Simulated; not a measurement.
# Molecular dynamics, with input and output: Si2HF2 (charge +1) (part 1 of 5)

Si2HF2, charge +1, computed with RHF/def2-SVP.

It belongs to a series of runs on one base structure; here: dynamics from the highest image of the converged band. Figures and captions count atoms from 1; the log counts them from 0 in places.

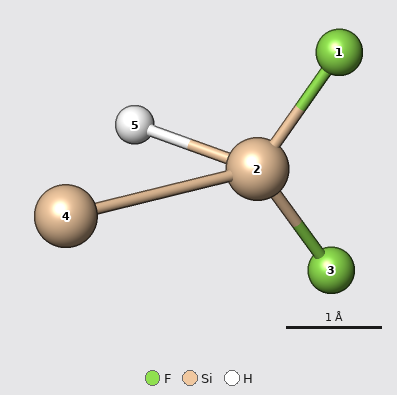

**Figure 1.** The starting structure (ball-and-stick view, seen at a tilt; atoms are numbered from 1 in the order of the input).

**Input file**
```yaml
crystal:
  periodic: [false, false, false]
  atoms:
    - { symbol: F, position_ang: [1.470804, 0.263436, 0.9284] }
    - { symbol: Si, position_ang: [0.188459, -0.217535, 0.174098] }
    - { symbol: F, position_ang: [0.199141, -1.731246, -0.219063] }
    - { symbol: Si, position_ang: [-1.76697, 1.00616, 0.195682] }
    - { symbol: H, position_ang: [-0.091434, 0.679174, -1.079109] }
total_charge: 1
basis:
  gaussian: { orbitals: def2-SVP }
hamiltonian:
  xc: hf
md:
  timestep: 0.5
  n_steps: 200
  ensemble: nve
  temperature: 300.0
  initial_velocities: maxwell_boltzmann
  seed: 6222
```

Machine: 1 thread of Arm Neoverse V2, 24 GiB of memory available, shared host.

Launch command:
```bash
dft run input.yaml --threads 1 --pin off --max-ram 2048MiB --backend cpu --events-out ev --progress --plain --runs-dir out
```

**What the program printed**
```
Engine: dft, aarch64-unknown-linux-gnu
Functional definition: HF
  exchange = exact_x
  correlation = 0
672 factors; integrals over basis functions are off by at most 3.5e-4 eV
mean field evaluation 1: about -21126.6384 eV, gradient 6.2e1 eV
mean field evaluation 2: about -21126.6385 eV, gradient 6.2e1 eV
mean field evaluation 4: about -21135.2430 eV, gradient 3.9e0 eV
mean field evaluation 8: about -21135.3473 eV, gradient 5.8e-2 eV
mean field -21135.34657447 eV, -776.7096605593 hartree, gradient 2.4e-5 eV, S^2 0.000000; 0 other end points of the search recorded, 0 dependent functions left out
the calculation of the forces begins
reference -21135.34657447 eV, -776.7096605593 hartree; 23, 23 occupied and 46, 46 virtual orbitals, 672 factors
md step     0: t =     0.00 fs  T =   300.0 K  F+E_penalty+E_count = -21135.34657447 eV  E_kin = 0.116334 eV  conserved = -21135.23024047 eV  (31 SCF iters)
these checks for a lower state are left out or cut short: starts, cluster_reference, orbital_swaps, neighbouring_geometries, increment
672 factors; integrals over basis functions are off by at most 3.5e-4 eV
mean field evaluation 16: about -21135.3458 eV, gradient 6.5e-3 eV
mean field -21135.34584533 eV, -776.7096337639 hartree, gradient 2.6e-5 eV, S^2 0.000000; 0 other end points of the search recorded, 0 dependent functions left out
the calculation of the forces begins
reference -21135.34584533 eV, -776.7096337639 hartree; 23, 23 occupied and 46, 46 virtual orbitals, 672 factors
md step     1: t =     0.50 fs  T =   298.1 K  F+E_penalty+E_count = -21135.34584533 eV  E_kin = 0.115607 eV  conserved = -21135.23023823 eV  (29 SCF iters)
[... from here on the SCF iterations and repeated set-up lines of each step are left out, up to the last step ...]
md step     2: t =     1.00 fs  T =   292.8 K  F+E_penalty+E_count = -21135.34377395 eV  E_kin = 0.113543 eV  conserved = -21135.23023048 eV  (28 SCF iters)
md step     3: t =     1.50 fs  T =   284.4 K  F+E_penalty+E_count = -21135.34048524 eV  E_kin = 0.110267 eV  conserved = -21135.23021790 eV  (28 SCF iters)
md step     4: t =     2.00 fs  T =   273.3 K  F+E_penalty+E_count = -21135.33617988 eV  E_kin = 0.105978 eV  conserved = -21135.23020207 eV  (28 SCF iters)
md step     5: t =     2.50 fs  T =   260.3 K  F+E_penalty+E_count = -21135.33111179 eV  E_kin = 0.100927 eV  conserved = -21135.23018456 eV  (28 SCF iters)
md step     6: t =     3.00 fs  T =   246.0 K  F+E_penalty+E_count = -21135.32556000 eV  E_kin = 0.095393 eV  conserved = -21135.23016745 eV  (29 SCF iters)
md step     7: t =     3.50 fs  T =   231.2 K  F+E_penalty+E_count = -21135.31979619 eV  E_kin = 0.089643 eV  conserved = -21135.23015273 eV  (29 SCF iters)
md step     8: t =     4.00 fs  T =   216.4 K  F+E_penalty+E_count = -21135.31405506 eV  E_kin = 0.083913 eV  conserved = -21135.23014180 eV  (28 SCF iters)
md step     9: t =     4.50 fs  T =   202.1 K  F+E_penalty+E_count = -21135.30851282 eV  E_kin = 0.078378 eV  conserved = -21135.23013526 eV  (28 SCF iters)
md step    10: t =     5.00 fs  T =   188.6 K  F+E_penalty+E_count = -21135.30327760 eV  E_kin = 0.073145 eV  conserved = -21135.23013284 eV  (29 SCF iters)
md step    11: t =     5.50 fs  T =   176.0 K  F+E_penalty+E_count = -21135.29839325 eV  E_kin = 0.068260 eV  conserved = -21135.23013353 eV  (29 SCF iters)
md step    12: t =     6.00 fs  T =   164.3 K  F+E_penalty+E_count = -21135.29385480 eV  E_kin = 0.063719 eV  conserved = -21135.23013582 eV  (29 SCF iters)
md step    13: t =     6.50 fs  T =   153.4 K  F+E_penalty+E_count = -21135.28963164 eV  E_kin = 0.059493 eV  conserved = -21135.23013818 eV  (29 SCF iters)
md step    14: t =     7.00 fs  T =   143.3 K  F+E_penalty+E_count = -21135.28569241 eV  E_kin = 0.055553 eV  conserved = -21135.23013897 eV  (28 SCF iters)
md step    15: t =     7.50 fs  T =   133.8 K  F+E_penalty+E_count = -21135.28202740 eV  E_kin = 0.051890 eV  conserved = -21135.23013703 eV  (29 SCF iters)
md step    16: t =     8.00 fs  T =   125.2 K  F+E_penalty+E_count = -21135.27866443 eV  E_kin = 0.048532 eV  conserved = -21135.23013268 eV  (29 SCF iters)
md step    17: t =     8.50 fs  T =   117.5 K  F+E_penalty+E_count = -21135.27567259 eV  E_kin = 0.045547 eV  conserved = -21135.23012583 eV  (28 SCF iters)
md step    18: t =     9.00 fs  T =   111.0 K  F+E_penalty+E_count = -21135.27316013 eV  E_kin = 0.043043 eV  conserved = -21135.23011723 eV  (28 SCF iters)
md step    19: t =     9.50 fs  T =   106.1 K  F+E_penalty+E_count = -21135.27126275 eV  E_kin = 0.041155 eV  conserved = -21135.23010794 eV  (28 SCF iters)
md step    20: t =    10.00 fs  T =   103.2 K  F+E_penalty+E_count = -21135.27012718 eV  E_kin = 0.040028 eV  conserved = -21135.23009922 eV  (28 SCF iters)
md step    21: t =    10.50 fs  T =   102.6 K  F+E_penalty+E_count = -21135.26989203 eV  E_kin = 0.039800 eV  conserved = -21135.23009213 eV  (55 SCF iters)
md step    22: t =    11.00 fs  T =   104.7 K  F+E_penalty+E_count = -21135.27066938 eV  E_kin = 0.040582 eV  conserved = -21135.23008777 eV  (27 SCF iters)
md step    23: t =    11.50 fs  T =   109.4 K  F+E_penalty+E_count = -21135.27252825 eV  E_kin = 0.042441 eV  conserved = -21135.23008691 eV  (27 SCF iters)
md step    24: t =    12.00 fs  T =   117.1 K  F+E_penalty+E_count = -21135.27548221 eV  E_kin = 0.045392 eV  conserved = -21135.23008999 eV  (28 SCF iters)
md step    25: t =    12.50 fs  T =   127.4 K  F+E_penalty+E_count = -21135.27948208 eV  E_kin = 0.049385 eV  conserved = -21135.23009712 eV  (28 SCF iters)
md step    26: t =    13.00 fs  T =   140.0 K  F+E_penalty+E_count = -21135.28441425 eV  E_kin = 0.054306 eV  conserved = -21135.23010803 eV  (28 SCF iters)
md step    27: t =    13.50 fs  T =   154.7 K  F+E_penalty+E_count = -21135.29010503 eV  E_kin = 0.059983 eV  conserved = -21135.23012202 eV  (29 SCF iters)
md step    28: t =    14.00 fs  T =   170.7 K  F+E_penalty+E_count = -21135.29633122 eV  E_kin = 0.066193 eV  conserved = -21135.23013823 eV  (28 SCF iters)
md step    29: t =    14.50 fs  T =   187.4 K  F+E_penalty+E_count = -21135.30283570 eV  E_kin = 0.072680 eV  conserved = -21135.23015528 eV  (29 SCF iters)
md step    30: t =    15.00 fs  T =   204.2 K  F+E_penalty+E_count = -21135.30934848 eV  E_kin = 0.079177 eV  conserved = -21135.23017184 eV  (28 SCF iters)
md step    31: t =    15.50 fs  T =   220.3 K  F+E_penalty+E_count = -21135.31561010 eV  E_kin = 0.085424 eV  conserved = -21135.23018625 eV  (28 SCF iters)
md step    32: t =    16.00 fs  T =   235.2 K  F+E_penalty+E_count = -21135.32139644 eV  E_kin = 0.091200 eV  conserved = -21135.23019679 eV  (29 SCF iters)
md step    33: t =    16.50 fs  T =   248.4 K  F+E_penalty+E_count = -21135.32654204 eV  E_kin = 0.096339 eV  conserved = -21135.23020256 eV  (29 SCF iters)
md step    34: t =    17.00 fs  T =   259.8 K  F+E_penalty+E_count = -21135.33095649 eV  E_kin = 0.100753 eV  conserved = -21135.23020302 eV  (29 SCF iters)
md step    35: t =    17.50 fs  T =   269.3 K  F+E_penalty+E_count = -21135.33463259 eV  E_kin = 0.104434 eV  conserved = -21135.23019841 eV  (29 SCF iters)
md step    36: t =    18.00 fs  T =   277.1 K  F+E_penalty+E_count = -21135.33764237 eV  E_kin = 0.107453 eV  conserved = -21135.23018976 eV  (30 SCF iters)
md step    37: t =    18.50 fs  T =   283.5 K  F+E_penalty+E_count = -21135.34012009 eV  E_kin = 0.109942 eV  conserved = -21135.23017836 eV  (29 SCF iters)
md step    38: t =    19.00 fs  T =   289.0 K  F+E_penalty+E_count = -21135.34223679 eV  E_kin = 0.112069 eV  conserved = -21135.23016740 eV  (30 SCF iters)
md step    39: t =    19.50 fs  T =   294.0 K  F+E_penalty+E_count = -21135.34416351 eV  E_kin = 0.114005 eV  conserved = -21135.23015850 eV  (30 SCF iters)
md step    40: t =    20.00 fs  T =   298.8 K  F+E_penalty+E_count = -21135.34604018 eV  E_kin = 0.115887 eV  conserved = -21135.23015336 eV  (30 SCF iters)
md step    41: t =    20.50 fs  T =   303.8 K  F+E_penalty+E_count = -21135.34794967 eV  E_kin = 0.117797 eV  conserved = -21135.23015272 eV  (30 SCF iters)
md step    42: t =    21.00 fs  T =   308.8 K  F+E_penalty+E_count = -21135.34990651 eV  E_kin = 0.119750 eV  conserved = -21135.23015626 eV  (30 SCF iters)
md step    43: t =    21.50 fs  T =   313.8 K  F+E_penalty+E_count = -21135.35186214 eV  E_kin = 0.121699 eV  conserved = -21135.23016264 eV  (30 SCF iters)
md step    44: t =    22.00 fs  T =   318.6 K  F+E_penalty+E_count = -21135.35372551 eV  E_kin = 0.123556 eV  conserved = -21135.23016986 eV  (30 SCF iters)
md step    45: t =    22.50 fs  T =   322.9 K  F+E_penalty+E_count = -21135.35539370 eV  E_kin = 0.125218 eV  conserved = -21135.23017575 eV  (29 SCF iters)
md step    46: t =    23.00 fs  T =   326.5 K  F+E_penalty+E_count = -21135.35678566 eV  E_kin = 0.126607 eV  conserved = -21135.23017896 eV  (28 SCF iters)
md step    47: t =    23.50 fs  T =   329.3 K  F+E_penalty+E_count = -21135.35786886 eV  E_kin = 0.127692 eV  conserved = -21135.23017732 eV  (29 SCF iters)
md step    48: t =    24.00 fs  T =   331.4 K  F+E_penalty+E_count = -21135.35868035 eV  E_kin = 0.128509 eV  conserved = -21135.23017102 eV  (28 SCF iters)
md step    49: t =    24.50 fs  T =   333.1 K  F+E_penalty+E_count = -21135.35932968 eV  E_kin = 0.129169 eV  conserved = -21135.23016065 eV  (28 SCF iters)
md step    50: t =    25.00 fs  T =   334.8 K  F+E_penalty+E_count = -21135.35999090 eV  E_kin = 0.129844 eV  conserved = -21135.23014724 eV  (28 SCF iters)
md step    51: t =    25.50 fs  T =   337.2 K  F+E_penalty+E_count = -21135.36088438 eV  E_kin = 0.130752 eV  conserved = -21135.23013248 eV  (28 SCF iters)
md step    52: t =    26.00 fs  T =   340.7 K  F+E_penalty+E_count = -21135.36225097 eV  E_kin = 0.132133 eV  conserved = -21135.23011813 eV  (27 SCF iters)
md step    53: t =    26.50 fs  T =   346.1 K  F+E_penalty+E_count = -21135.36432410 eV  E_kin = 0.134218 eV  conserved = -21135.23010584 eV  (26 SCF iters)
md step    54: t =    27.00 fs  T =   353.8 K  F+E_penalty+E_count = -21135.36730326 eV  E_kin = 0.137206 eV  conserved = -21135.23009706 eV  (27 SCF iters)
md step    55: t =    27.50 fs  T =   364.2 K  F+E_penalty+E_count = -21135.37133163 eV  E_kin = 0.141239 eV  conserved = -21135.23009274 eV  (27 SCF iters)
md step    56: t =    28.00 fs  T =   377.5 K  F+E_penalty+E_count = -21135.37648081 eV  E_kin = 0.146387 eV  conserved = -21135.23009332 eV  (27 SCF iters)
md step    57: t =    28.50 fs  T =   393.6 K  F+E_penalty+E_count = -21135.38274393 eV  E_kin = 0.152645 eV  conserved = -21135.23009867 eV  (27 SCF iters)
md step    58: t =    29.00 fs  T =   412.4 K  F+E_penalty+E_count = -21135.39003829 eV  E_kin = 0.159930 eV  conserved = -21135.23010803 eV  (27 SCF iters)
md step    59: t =    29.50 fs  T =   433.5 K  F+E_penalty+E_count = -21135.39821800 eV  E_kin = 0.168098 eV  conserved = -21135.23012004 eV  (27 SCF iters)
md step    60: t =    30.00 fs  T =   456.3 K  F+E_penalty+E_count = -21135.40709606 eV  E_kin = 0.176963 eV  conserved = -21135.23013283 eV  (49 SCF iters)
md step    61: t =    30.50 fs  T =   480.5 K  F+E_penalty+E_count = -21135.41647402 eV  E_kin = 0.186330 eV  conserved = -21135.23014370 eV  (26 SCF iters)
md step    62: t =    31.00 fs  T =   505.5 K  F+E_penalty+E_count = -21135.42617904 eV  E_kin = 0.196028 eV  conserved = -21135.23015141 eV  (27 SCF iters)
md step    63: t =    31.50 fs  T =   531.1 K  F+E_penalty+E_count = -21135.43609587 eV  E_kin = 0.205942 eV  conserved = -21135.23015362 eV  (27 SCF iters)
md step    64: t =    32.00 fs  T =   557.1 K  F+E_penalty+E_count = -21135.44619681 eV  E_kin = 0.216047 eV  conserved = -21135.23014940 eV  (27 SCF iters)
md step    65: t =    32.50 fs  T =   583.9 K  F+E_penalty+E_count = -21135.45655510 eV  E_kin = 0.226416 eV  conserved = -21135.23013912 eV  (27 SCF iters)
md step    66: t =    33.00 fs  T =   611.7 K  F+E_penalty+E_count = -21135.46733767 eV  E_kin = 0.237213 eV  conserved = -21135.23012473 eV  (27 SCF iters)
md step    67: t =    33.50 fs  T =   641.3 K  F+E_penalty+E_count = -21135.47877394 eV  E_kin = 0.248664 eV  conserved = -21135.23010955 eV  (27 SCF iters)
md step    68: t =    34.00 fs  T =   673.1 K  F+E_penalty+E_count = -21135.49110349 eV  E_kin = 0.261006 eV  conserved = -21135.23009787 eV  (27 SCF iters)
md step    69: t =    34.50 fs  T =   707.7 K  F+E_penalty+E_count = -21135.50451134 eV  E_kin = 0.274418 eV  conserved = -21135.23009366 eV  (27 SCF iters)
md step    70: t =    35.00 fs  T =   745.2 K  F+E_penalty+E_count = -21135.51906732 eV  E_kin = 0.288968 eV  conserved = -21135.23009962 eV  (26 SCF iters)
md step    71: t =    35.50 fs  T =   785.4 K  F+E_penalty+E_count = -21135.53468550 eV  E_kin = 0.304569 eV  conserved = -21135.23011632 eV  (27 SCF iters)
md step    72: t =    36.00 fs  T =   827.7 K  F+E_penalty+E_count = -21135.55111713 eV  E_kin = 0.320975 eV  conserved = -21135.23014182 eV  (27 SCF iters)
md step    73: t =    36.50 fs  T =   871.1 K  F+E_penalty+E_count = -21135.56798118 eV  E_kin = 0.337809 eV  conserved = -21135.23017218 eV  (27 SCF iters)
md step    74: t =    37.00 fs  T =   914.5 K  F+E_penalty+E_count = -21135.58482609 eV  E_kin = 0.354624 eV  conserved = -21135.23020235 eV  (27 SCF iters)
md step    75: t =    37.50 fs  T =   956.7 K  F+E_penalty+E_count = -21135.60120750 eV  E_kin = 0.370980 eV  conserved = -21135.23022756 eV  (25 SCF iters)
md step    76: t =    38.00 fs  T =   996.7 K  F+E_penalty+E_count = -21135.61676256 eV  E_kin = 0.386518 eV  conserved = -21135.23024413 eV  (26 SCF iters)
md step    77: t =    38.50 fs  T =  1034.1 K  F+E_penalty+E_count = -21135.63126511 eV  E_kin = 0.401015 eV  conserved = -21135.23025048 eV  (26 SCF iters)
md step    78: t =    39.00 fs  T =  1068.7 K  F+E_penalty+E_count = -21135.64465028 eV  E_kin = 0.414403 eV  conserved = -21135.23024700 eV  (26 SCF iters)
md step    79: t =    39.50 fs  T =  1100.6 K  F+E_penalty+E_count = -21135.65700746 eV  E_kin = 0.426772 eV  conserved = -21135.23023582 eV  (26 SCF iters)
md step    80: t =    40.00 fs  T =  1130.3 K  F+E_penalty+E_count = -21135.66854618 eV  E_kin = 0.438326 eV  conserved = -21135.23022016 eV  (26 SCF iters)
md step    81: t =    40.50 fs  T =  1158.8 K  F+E_penalty+E_count = -21135.67954423 eV  E_kin = 0.449341 eV  conserved = -21135.23020372 eV  (26 SCF iters)
md step    82: t =    41.00 fs  T =  1186.5 K  F+E_penalty+E_count = -21135.69028848 eV  E_kin = 0.460098 eV  conserved = -21135.23019002 eV  (25 SCF iters)
md step    83: t =    41.50 fs  T =  1214.2 K  F+E_penalty+E_count = -21135.70101820 eV  E_kin = 0.470836 eV  conserved = -21135.23018194 eV  (26 SCF iters)
md step    84: t =    42.00 fs  T =  1242.2 K  F+E_penalty+E_count = -21135.71187878 eV  E_kin = 0.481697 eV  conserved = -21135.23018136 eV  (26 SCF iters)
md step    85: t =    42.50 fs  T =  1270.6 K  F+E_penalty+E_count = -21135.72289148 eV  E_kin = 0.492702 eV  conserved = -21135.23018898 eV  (26 SCF iters)
md step    86: t =    43.00 fs  T =  1299.0 K  F+E_penalty+E_count = -21135.73394287 eV  E_kin = 0.503739 eV  conserved = -21135.23020415 eV  (26 SCF iters)
md step    87: t =    43.50 fs  T =  1327.0 K  F+E_penalty+E_count = -21135.74479594 eV  E_kin = 0.514571 eV  conserved = -21135.23022490 eV  (26 SCF iters)
md step    88: t =    44.00 fs  T =  1353.5 K  F+E_penalty+E_count = -21135.75512291 eV  E_kin = 0.524875 eV  conserved = -21135.23024803 eV  (37 SCF iters)
md step    89: t =    44.50 fs  T =  1377.8 K  F+E_penalty+E_count = -21135.76455749 eV  E_kin = 0.534288 eV  conserved = -21135.23026943 eV  (38 SCF iters)
md step    90: t =    45.00 fs  T =  1398.9 K  F+E_penalty+E_count = -21135.77276142 eV  E_kin = 0.542477 eV  conserved = -21135.23028462 eV  (38 SCF iters)
md step    91: t =    45.50 fs  T =  1416.3 K  F+E_penalty+E_count = -21135.77949561 eV  E_kin = 0.549206 eV  conserved = -21135.23028941 eV  (37 SCF iters)
md step    92: t =    46.00 fs  T =  1429.7 K  F+E_penalty+E_count = -21135.78468437 eV  E_kin = 0.554403 eV  conserved = -21135.23028155 eV  (37 SCF iters)
md step    93: t =    46.50 fs  T =  1439.5 K  F+E_penalty+E_count = -21135.78845432 eV  E_kin = 0.558194 eV  conserved = -21135.23026065 eV  (38 SCF iters)
md step    94: t =    47.00 fs  T =  1446.5 K  F+E_penalty+E_count = -21135.79113730 eV  E_kin = 0.560908 eV  conserved = -21135.23022946 eV  (38 SCF iters)
md step    95: t =    47.50 fs  T =  1451.9 K  F+E_penalty+E_count = -21135.79322598 eV  E_kin = 0.563032 eV  conserved = -21135.23019358 eV  (38 SCF iters)
md step    96: t =    48.00 fs  T =  1457.3 K  F+E_penalty+E_count = -21135.79528610 eV  E_kin = 0.565126 eV  conserved = -21135.23016030 eV  (37 SCF iters)
md step    97: t =    48.50 fs  T =  1464.0 K  F+E_penalty+E_count = -21135.79784182 eV  E_kin = 0.567705 eV  conserved = -21135.23013699 eV  (38 SCF iters)
md step    98: t =    49.00 fs  T =  1472.8 K  F+E_penalty+E_count = -21135.80126185 eV  E_kin = 0.571133 eV  conserved = -21135.23012886 eV  (37 SCF iters)
md step    99: t =    49.50 fs  T =  1484.2 K  F+E_penalty+E_count = -21135.80567839 eV  E_kin = 0.575541 eV  conserved = -21135.23013751 eV  (37 SCF iters)
md step   100: t =    50.00 fs  T =  1497.8 K  F+E_penalty+E_count = -21135.81096263 eV  E_kin = 0.580802 eV  conserved = -21135.23016029 eV  (35 SCF iters)
md step   101: t =    50.50 fs  T =  1512.6 K  F+E_penalty+E_count = -21135.81676462 eV  E_kin = 0.586573 eV  conserved = -21135.23019134 eV  (38 SCF iters)
md step   102: t =    51.00 fs  T =  1527.6 K  F+E_penalty+E_count = -21135.82260411 eV  E_kin = 0.592381 eV  conserved = -21135.23022322 eV  (38 SCF iters)
md step   103: t =    51.50 fs  T =  1541.4 K  F+E_penalty+E_count = -21135.82798581 eV  E_kin = 0.597737 eV  conserved = -21135.23024909 eV  (39 SCF iters)
md step   104: t =    52.00 fs  T =  1553.1 K  F+E_penalty+E_count = -21135.83250661 eV  E_kin = 0.602242 eV  conserved = -21135.23026426 eV  (39 SCF iters)
md step   105: t =    52.50 fs  T =  1561.9 K  F+E_penalty+E_count = -21135.83592950 eV  E_kin = 0.605662 eV  conserved = -21135.23026707 eV  (38 SCF iters)
md step   106: t =    53.00 fs  T =  1567.8 K  F+E_penalty+E_count = -21135.83821121 eV  E_kin = 0.607953 eV  conserved = -21135.23025867 eV  (37 SCF iters)
md step   107: t =    53.50 fs  T =  1571.1 K  F+E_penalty+E_count = -21135.83948453 eV  E_kin = 0.609242 eV  conserved = -21135.23024260 eV  (37 SCF iters)
md step   108: t =    54.00 fs  T =  1572.5 K  F+E_penalty+E_count = -21135.84000535 eV  E_kin = 0.609782 eV  conserved = -21135.23022339 eV  (36 SCF iters)
md step   109: t =    54.50 fs  T =  1572.7 K  F+E_penalty+E_count = -21135.84008084 eV  E_kin = 0.609875 eV  conserved = -21135.23020567 eV  (37 SCF iters)
md step   110: t =    55.00 fs  T =  1572.5 K  F+E_penalty+E_count = -21135.83999414 eV  E_kin = 0.609801 eV  conserved = -21135.23019361 eV  (39 SCF iters)
md step   111: t =    55.50 fs  T =  1572.4 K  F+E_penalty+E_count = -21135.83993797 eV  E_kin = 0.609748 eV  conserved = -21135.23019015 eV  (36 SCF iters)
md step   112: t =    56.00 fs  T =  1572.5 K  F+E_penalty+E_count = -21135.83996693 eV  E_kin = 0.609770 eV  conserved = -21135.23019675 eV  (39 SCF iters)
md step   113: t =    56.50 fs  T =  1572.4 K  F+E_penalty+E_count = -21135.83997392 eV  E_kin = 0.609761 eV  conserved = -21135.23021322 eV  (38 SCF iters)
md step   114: t =    57.00 fs  T =  1571.7 K  F+E_penalty+E_count = -21135.83969337 eV  E_kin = 0.609456 eV  conserved = -21135.23023783 eV  (37 SCF iters)
md step   115: t =    57.50 fs  T =  1569.1 K  F+E_penalty+E_count = -21135.83873081 eV  E_kin = 0.608464 eV  conserved = -21135.23026692 eV  (38 SCF iters)
md step   116: t =    58.00 fs  T =  1563.6 K  F+E_penalty+E_count = -21135.83661803 eV  E_kin = 0.606322 eV  conserved = -21135.23029607 eV  (37 SCF iters)
```

The run behind this (5 atoms in its input) took 2.3 min of wall time on one thread of Arm Neoverse V2. The machine was shared, and the program was a development build.
